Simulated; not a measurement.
# Two runs on C3H6O3

System: C3H6O3, SMILES COCOC=O.
Method of run 1: RKS SPW92/def2-TZVPP.

The geometry comes from this level: PBE0-D4/def2-TZVP. Text and figures count atoms from 1; the logs count them from 0 in places.

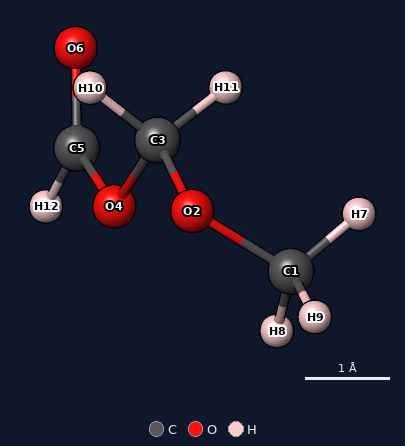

**Figure 1.** The structure (ball-and-stick view, seen at a tilt; atoms are numbered from 1 in the order of the input).

**Input file, run 1**
```yaml
crystal:
  periodic: [false, false, false]
  atoms:
    - {symbol: C, position_ang: [-0.419462, -1.707219, 0.806609]}
    - {symbol: O, position_ang: [-0.134576, -0.434582, 1.349020]}
    - {symbol: C, position_ang: [0.461794, 0.422805, 0.471690]}
    - {symbol: O, position_ang: [-0.512857, 0.825416, -0.513690]}
    - {symbol: C, position_ang: [-0.074773, 1.672490, -1.437443]}
    - {symbol: O, position_ang: [1.035302, 2.115901, -1.507913]}
    - {symbol: H, position_ang: [0.485379, -2.162385, 0.384918]}
    - {symbol: H, position_ang: [-1.186778, -1.647118, 0.029574]}
    - {symbol: H, position_ang: [-0.783768, -2.325888, 1.625133]}
    - {symbol: H, position_ang: [0.790584, 1.304927, 1.021329]}
    - {symbol: H, position_ang: [1.307446, -0.031056, -0.060351]}
    - {symbol: H, position_ang: [-0.891291, 1.911509, -2.135075]}
basis:
  gaussian: {orbitals: def2-TZVPP}
hamiltonian: {xc: lda}
output: {orbitals: {seedname: orbitals}}
```

Hardware: 4 CPU threads, shared host.

**Output (run 1)**
```
Functional definition: SPW92
  exchange = slater_x
  correlation = pw_c
1347 factors; their error is unknown
mean field evaluation 1: about -9268.7081 eV, gradient 7.7e1 eV
mean field evaluation 2: about -9245.5021 eV, gradient 1.3e2 eV
mean field evaluation 4: about -9279.7755 eV, gradient 1.4e1 eV
mean field evaluation 8: about -9280.1186 eV, gradient 3.5e-1 eV
mean field evaluation 16: about -9280.0904 eV, gradient 7.7e-4 eV
mean field -9280.09041667 eV, -341.0370325415 hartree, gradient 4.1e-5 eV, S^2 0.000000; 0 other end points of the search recorded, 0 dependent functions left out
reference -9280.09045606 eV, -341.0370339890 hartree; 24, 24 occupied and 246, 246 virtual orbitals, 1347 factors
Total energy: -9280.09045606 eV, -341.0370339890 hartree
```

For run 2 the input was changed thus:
```diff
-hamiltonian: {xc: lda}
+hamiltonian: {xc: {name: LC-wPBE}, dispersion: d4}
```

What does this change do to the results?

The total energies belong to different models, so their difference says nothing on which is more stable or more accurate. The HOMO goes from −6.64 to −10.90 eV. The LUMO goes from −1.46 to 2.51 eV.

**Output (run 2)**
```
Warning: the engine holds no damping parameters fitted to this dispersion correction and functional, so the run takes those fitted to pbe0 (hamiltonian.dispersion, under Limitations)
Functional definition: LC-wPBE
  parameter omega = 0.4/bohr
  exchange = pbe_x_sr(omega) + exact_x_lr(omega)
  correlation = pbe_c
1347 factors; their error is unknown
411 factors; integrals over basis functions are off by at most 2.1e-5 eV
mean field evaluation 1: about -9342.1529 eV, gradient 5.9e1 eV
mean field evaluation 2: about -9341.6474 eV, gradient 6.4e1 eV
mean field evaluation 4: about -9347.7267 eV, gradient 4.3e0 eV
mean field evaluation 8: about -9347.7590 eV, gradient 6.8e-2 eV
mean field evaluation 16: about -9347.7270 eV, gradient 1.6e-4 eV
mean field -9347.72699572 eV, -343.5226309759 hartree, gradient 5.7e-5 eV, S^2 0.000000; 0 other end points of the search recorded, 0 dependent functions left out
reference -9347.72699573 eV, -343.5226309761 hartree; 24, 24 occupied and 246, 246 virtual orbitals, 1347 factors
Total energy: -9347.89414135 eV, -343.5287734644 hartree
```

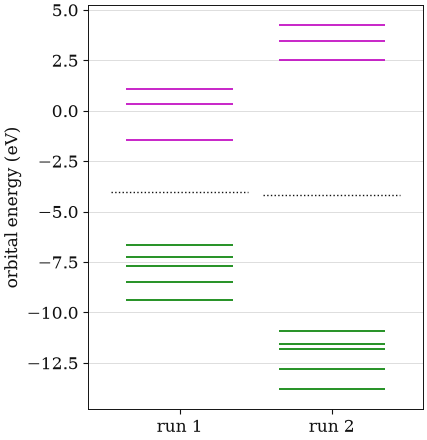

**Figure 2.** The five highest filled and three lowest empty orbital energies of the two runs; the dotted lines part filled from empty levels. The HOMO–LUMO gap is 5.18 eV in run 1 and 13.41 eV in run 2.

**The two runs side by side**

| quantity | run 1 | run 2 |
| --- | --- | --- |
| outcome | converged | converged |
| total energy (hartree) | −341.037034 | −343.528773 |
| HOMO (eV) | −6.64 | −10.90 |
| LUMO (eV) | −1.46 | 2.51 |
| basis functions | 270 | 270 |
| wall time (shared host) | 1.6 s | 3.1 s |

For run 2: Warnings: the dispersion correction has no parameters fitted for this combination and takes those fitted for PBE0.
